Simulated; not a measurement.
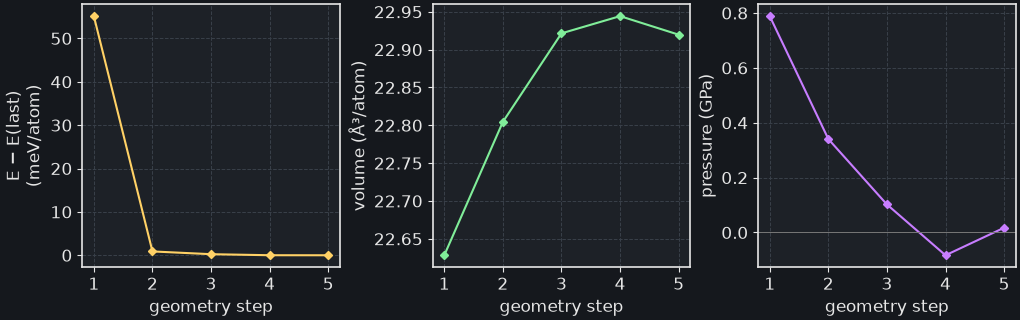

History of a geometry optimisation. Hf (P6/mmm, 1 atom in the cell); DFT r2SCAN, scalar-relativistic, plane waves, PAW; cutoff 500 eV, 21×21×20 k-mesh, Gaussian smearing of 0.1 eV. Atoms and cell relax. A closing SCF on a freshly chosen basis isn't drawn.

The optimisation met its thresholds at geometry 5, counting the start as the first. The energy fell by about 55 meV/atom from the first step to the last. All forces vanish by symmetry, so only the cell moves. The volume grows from 22.63 to 22.92 Å³ per atom (+1.3 %), overshooting to 22.94 at step 4, as the pressure goes from 0.79 GPa to about 0 GPa.

Timing: the r2SCAN cell relaxation behind this took 98 s of wall time on one thread (processor not recorded). The program was a development build.
